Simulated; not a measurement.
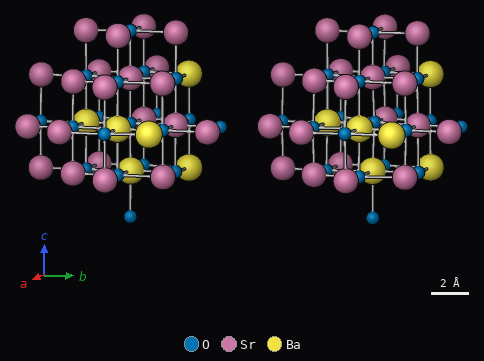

Two geometries of crystalline O32Sr26Ba6 (a generated structure, set up in P1), drawn at one scale. One is the start of a relaxation, the other its converged end. The picture is a ball-and-stick view of the atoms within 5.8 Å of the atom that moves most (axes of the cell of the calculation (origin shifted)), seen slightly off an axis.

The calculation used an electronic-structure code, DFT, PBEsol, PAW, plane waves. Settings: plane-wave cutoff 420 eV; k-point mesh 1 × 1 × 1; mesh shifted by (0.5, 0.5, 0.5); no spin polarisation; cell relaxed at fixed shape; force threshold 0.03 eV/Å; at most 80 steps.

Which geometry has the lower energy?

Answer. The right one is the relaxed one. An O atom moves most relative to the cell: 0.18 Å roughly along [−3 2 1]. Largest moves by element: O 0.18 Å, Sr 0.09 Å, Ba 0.07 Å. The drawn cell changes as follows: a = b = c 10.385 → 10.351 Å (−0.3 %); the volume changes by −1.0 %. Among the contacts that change: O–Sr 2.642 → 2.487 Å, Ba–O 2.559 → 2.692 Å, Ba–O 2.555 → 2.673 Å, O–Sr 2.643 → 2.527 Å. Among the angles between lasting bonds that change: O–Sr–O 91.5° → 85.3°, Sr–O–Sr 88.7° → 94.9°, Ba–O–Ba 91.9° → 86.6°. The space group stays P1 (No. 1). Over 3 geometry steps the energy falls by 20.1 meV per atom. Largest force component: 0.94 eV/Å at the start, 0.026 eV/Å at the end. The pressure goes from −0.43 to −0.05 GPa.

Run time: the run behind this (64 atoms in its input) took 29 s of wall time on 7 threads of Arm Neoverse V2. The host was shared, so the time is rough. The program was a development build.
